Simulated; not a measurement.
A series of calculations on CH6Cl2OSi

**1. Relaxation**

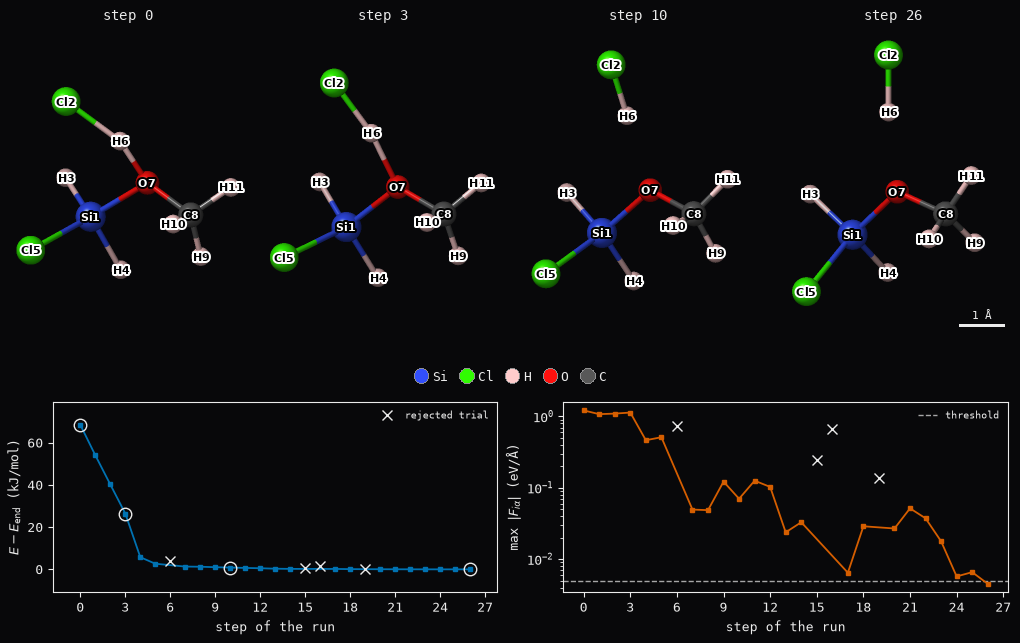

Frames of a relaxation of CH₆Cl₂OSi (started from a transition state, displaced along its imaginary mode), marked on the history of the run. Style: ball-and-stick. Shown at a tilt.

Theory: RKS PBE0-D4/def2-TZVP.

Input file:
```yaml
crystal:
  periodic: [false, false, false]
  atoms:
    - {symbol: Si, position_ang: [-0.778901, -0.314697, -0.989728]}
    - {symbol: Cl, position_ang: [1.935772, 0.428927, -1.838291]}
    - {symbol: H, position_ang: [-0.455911, -1.219494, -2.123473]}
    - {symbol: H, position_ang: [-1.932991, -0.798269, -0.213993]}
    - {symbol: Cl, position_ang: [-1.251962, 1.607617, -1.483970]}
    - {symbol: H, position_ang: [1.300712, 0.004821, -0.543639]}
    - {symbol: O, position_ang: [0.433474, -0.344097, 0.167735]}
    - {symbol: C, position_ang: [0.226386, 0.086045, 1.508607]}
    - {symbol: H, position_ang: [-0.767500, -0.234648, 1.821442]}
    - {symbol: H, position_ang: [0.306015, 1.160359, 1.559958]}
    - {symbol: H, position_ang: [0.984906, -0.376764, 2.135550]}
basis:
  gaussian: {orbitals: def2-TZVP}
hamiltonian: {xc: pbe0, dispersion: d4}
relax: {f_tol: 0.005, max_steps: 200}
```

Run as
```bash
dft run in.yaml --threads 8 --pin off --events-out ev --progress --plain --max-ram 19148MiB
```

Q: What happens along the run?

A: After 22 accepted moves (26 points after the start) the energy has fallen by 68.5 kJ/mol. Largest force component: 1.2 eV/Å at the start, 0.0045 eV/Å at the end. The line search rejected the trial steps at points 6, 15, 16, 19 of the run, counted from 0. The largest move after the best rigid fit is that of Cl2, 1.65 Å. Largest moves by element: Cl 1.65 Å, H 0.69 Å, Si 0.41 Å, O 0.39 Å, C 0.23 Å. Near-neighbour distances that change, for instance: Si1–Cl2 2.940 → 4.318 Å, Si1–H6 2.151 → 3.067 Å, H6–O7 1.175 → 1.808 Å, Cl2–H6 1.503 → 1.301 Å. Bonds break, among them: H6–O7 (1.17 → 1.81 Å). Among the angles between lasting bonds that change: H4–Si1–O7 101.4° → 110.1°, H3–Si1–Cl5 116.1° → 109.5°, H3–Si1–O7 111.0° → 105.9°. Cost: 63 s on 8 threads of Arm Neoverse V2, with other jobs on the host. From step 0 to 3: Cl2 moves most (0.56 Å), energy −42.0 kJ/mol. From step 3 to 10: Cl2 moves most (0.66 Å), energy −25.6 kJ/mol. From step 10 to 26: Cl2 moves most (0.63 Å), energy −0.84 kJ/mol.

| step | E − E(0), kJ/mol | largest force component, eV/Å | note |
| --- | --- | --- | --- |
| 0 | 0.00 | 1.2156 |  |
| 1 | -14.41 | 1.0772 |  |
| 2 | -28.27 | 1.0970 |  |
| 3 | -42.03 | 1.1342 |  |
| 4 | -62.73 | 0.4644 |  |
| 5 | -65.84 | 0.5116 |  |
| 6 | -64.48 | 0.7464 | rejected |
| 7 | -67.19 | 0.0495 |  |
| 8 | -67.26 | 0.0486 |  |
| 9 | -67.48 | 0.1221 |  |
| 10 | -67.66 | 0.0702 |  |
| 11 | -67.83 | 0.1259 |  |
| 12 | -67.98 | 0.1028 |  |
| 13 | -68.19 | 0.0238 |  |
| 14 | -68.29 | 0.0329 |  |
| 15 | -68.03 | 0.2430 | rejected |
| 16 | -66.74 | 0.6716 | rejected |
| 17 | -68.31 | 0.0064 |  |
| 18 | -68.40 | 0.0289 |  |
| 19 | -68.35 | 0.1383 | rejected |
| 20 | -68.44 | 0.0269 |  |
| 21 | -68.47 | 0.0515 |  |
| 22 | -68.48 | 0.0373 |  |
| 23 | -68.49 | 0.0178 |  |
| 24 | -68.50 | 0.0057 |  |
| 25 | -68.50 | 0.0066 |  |
| 26 | -68.50 | 0.0045 |  |

**2. Relaxation**

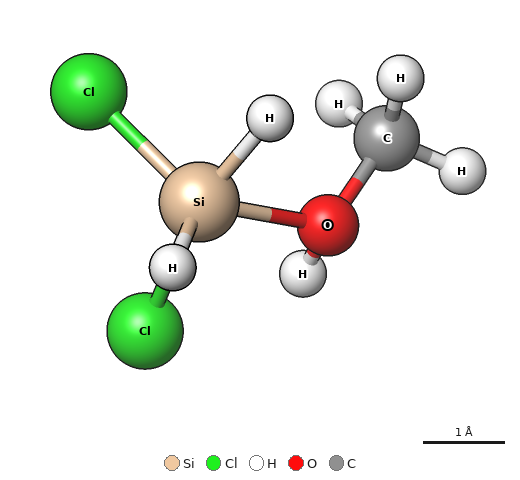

CH$_{6}$Cl$_{2}$OSi (started from a transition state, displaced along its imaginary mode), before the relaxation. The picture is a ball-and-stick view, seen at a tilt.

Level of theory: RKS PBE0-D4/def2-TZVP.

Input
```yaml
crystal:
  periodic: [false, false, false]
  atoms:
    - {symbol: Si, position_ang: [-0.509968, -0.205788, -1.276612]}
    - {symbol: Cl, position_ang: [1.401076, 0.354819, -2.100223]}
    - {symbol: H, position_ang: [-0.645165, -1.251716, -2.331981]}
    - {symbol: H, position_ang: [-1.582703, -0.693711, -0.316606]}
    - {symbol: Cl, position_ang: [-1.382600, 1.656346, -1.562776]}
    - {symbol: H, position_ang: [1.417652, -0.082284, -0.001980]}
    - {symbol: O, position_ang: [0.597622, -0.457261, 0.289552]}
    - {symbol: C, position_ang: [0.244804, 0.082437, 1.596438]}
    - {symbol: H, position_ang: [-0.776973, -0.234607, 1.798131]}
    - {symbol: H, position_ang: [0.303523, 1.183191, 1.581252]}
    - {symbol: H, position_ang: [0.932733, -0.351627, 2.325005]}
basis:
  gaussian: {orbitals: def2-TZVP}
hamiltonian: {xc: pbe0, dispersion: d4}
relax: {f_tol: 0.005, max_steps: 200}
```

Command:
```bash
dft run in.yaml --threads 8 --pin off --events-out ev --progress --plain --max-ram 19148MiB
```

> Predict the outcome.

The energy falls by 18.3 kcal/mol in 43 accepted moves (46 points after the start). The largest force component goes from 1.4 to 0.0038 eV/Å. The line search rejected the trial steps at points 15, 18, 32 of the run, counted from 0. The atom that moves furthest after the best rigid fit is H3 (1.53 Å). By element the largest moves are H 1.53 Å, Si 0.74 Å, O 0.71 Å, Cl 0.71 Å, C 0.40 Å. Some distances before and after: Si1–O7 1.935 → 3.187 Å, Si1–Cl2 2.155 → 2.054 Å, Si1–H4 1.520 → 1.470 Å, O7–C8 1.457 → 1.411 Å. Bonds break, among them: Si1–O7 (1.93 → 3.19 Å). Bond angles that change, for instance: Cl2–Si1–H4 161.9° → 109.7°, Cl2–Si1–H3 89.6° → 106.3°, H4–Si1–Cl5 94.5° → 110.5°.

History of the run:

```
step  E − E(0), kcal/mol  largest force component, eV/Å      note
   0                0.00                         1.3795          
   1               -1.60                         0.5269          
   2               -2.04                         0.2293          
   3               -2.16                         0.1462          
   4               -2.34                         0.2310          
   5               -2.50                         0.2829          
   6               -2.76                         0.5264          
   7               -3.54                         0.9709          
   8               -5.76                         1.0370          
   9               -9.12                         0.9156          
  10              -12.10                         0.7967          
  12              -16.51                         0.5615          
  14              -17.42                         0.3844          
  16              -17.90                         0.1313          
  18              -18.00                         0.2408  rejected
  19              -18.05                         0.0306          
  21              -18.10                         0.1126          
  23              -18.15                         0.0340          
  25              -18.19                         0.0771          
  27              -18.23                         0.0806          
  29              -18.25                         0.1111          
  31              -18.28                         0.0268          
  33              -18.29                         0.0344          
  35              -18.30                         0.0410          
  37              -18.31                         0.0161          
  38              -18.31                         0.0513          
  40              -18.32                         0.0143          
  42              -18.32                         0.0199          
  44              -18.32                         0.0104          
  46              -18.32                         0.0038
```

Final geometry:

```xyz
11

Si   -0.6948   -0.2859   -1.9898
Cl    1.3275    0.0352   -2.1471
H    -1.2216   -0.2909   -3.3697
H    -0.9434   -1.5511   -1.2833
Cl   -1.5872    1.2670   -1.0112
H     1.3493   -0.6495    0.5354
O     0.4813   -0.7041    0.9428
C     0.3628    0.3386    1.8862
H    -0.6450    0.2849    2.2981
H     0.4927    1.3262    1.4294
H     1.0784    0.2293    2.7095
```

After the run, drawn alike:

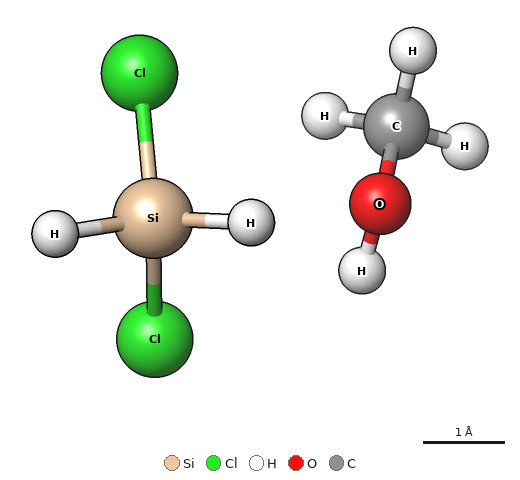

**3. Reaction**

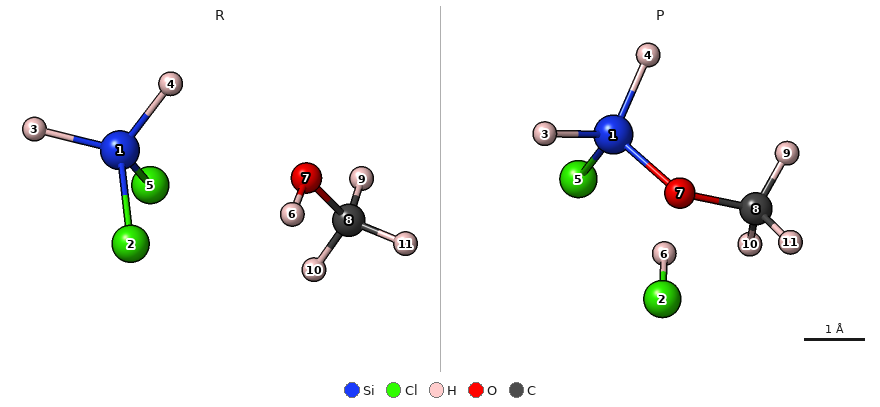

Reactant (R) and product (P) of one elementary step of CH6Cl2OSi. Style: ball-and-stick. Shown from a free direction.

Stationary points at PBE0-D4/def2-TZVP, single-point energies with CCSD(T)/CBS, r2SCAN-D4, B2PLYP, SPW92 (LDA), PBE-D4, wB97M-V (def2-TZVPP where no basis is named). The energies are electronic, without zero-point or thermal terms, and both ends are the minima reached downhill from the saddle, with any fragments still in contact. CCSD(T)/CBS stands for a frozen-core estimate: MP2 correlation extrapolated from def2-TZVPP and def2-QZVPP, CCSD(T) minus MP2 from the smaller set.

R:
```xyz
11

Si   -0.7054   -0.2808   -1.9867
Cl    1.3213    0.0072   -2.1512
H    -1.2366   -0.2817   -3.3650
H    -0.9721   -1.5397   -1.2755
Cl   -1.5698    1.2893   -1.0104
H     1.3403   -0.6694    0.5333
O     0.4728   -0.7088    0.9435
C     0.3740    0.3385    1.8840
H    -0.6332    0.3024    2.2991
H     0.5184    1.3225    1.4237
H     1.0903    0.2204    2.7055
```

P:
```xyz
11

Si   -1.1694   -0.2142   -0.9551
Cl    3.1455   -0.3864   -0.9903
H    -0.7394   -0.6246   -2.3029
H    -2.1342   -1.1413   -0.3227
Cl   -2.0842    1.6157   -1.0565
H     1.8852   -0.2770   -0.6873
O     0.1987   -0.1220   -0.0546
C     0.2126    0.2226    1.3242
H    -0.4765   -0.4111    1.8900
H    -0.0636    1.2709    1.4596
H     1.2254    0.0673    1.6957
```

What is the transition state like, and how high is the barrier?

Counted by bonded pieces, R holds CH₄O + SiH₂Cl₂ and P holds CH₅ClOSi + HCl. From R over the saddle to P, bonds form: Si1–O7 (3.19 → 1.79 → 1.64 Å), Cl2–H6 (2.77 → 1.78 → 1.30 Å). Bonds break: Si1–Cl2 (2.05 → 2.54 → 4.32 Å), H6–O7 (0.96 → 1.05 → 1.81 Å). The saddle has one imaginary mode, 196i cm⁻¹. With CCSD(T)/CBS the barrier is 0.83 eV from R and 0.99 eV from P, and P lies 0.16 eV below R.

```csv
level,barrier from R (eV),barrier from P (eV),P less R (eV)
CCSD(T)/CBS,0.83,0.99,−0.16
r2SCAN-D4,0.73,0.87,−0.15
B2PLYP,0.86,1.07,−0.21
SPW92 (LDA),0.34,0.56,−0.22
PBE-D4,0.69,0.80,−0.11
wB97M-V,0.81,0.93,−0.12
```

Against CCSD(T)/CBS, wB97M-V comes closest on the barrier from R (−0.02 eV) and SPW92 (LDA) misses most (−0.49 eV).

Saddle geometry:

```xyz
11

Si   -0.6444   -0.2602   -1.1332
Cl    1.6684    0.3919   -1.9693
H    -0.5505   -1.2356   -2.2277
H    -1.7578   -0.7460   -0.2653
Cl   -1.3173    1.6320   -1.5234
H     1.3592   -0.0387   -0.2728
O     0.5155   -0.4007    0.2286
C     0.2356    0.0842    1.5525
H    -0.7722   -0.2346    1.8098
H     0.3048    1.1718    1.5706
H     0.9588   -0.3642    2.2303
```

The saddle point in the same view, with dashed sticks for the bonds that form or break:

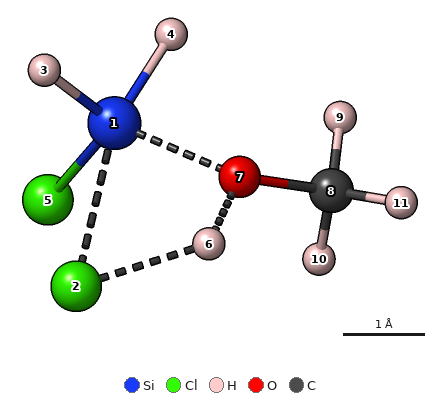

Limits of the set-up: the start holds two separate molecules, 2.8 Å apart at their closest, whose relative position is a soft coordinate.
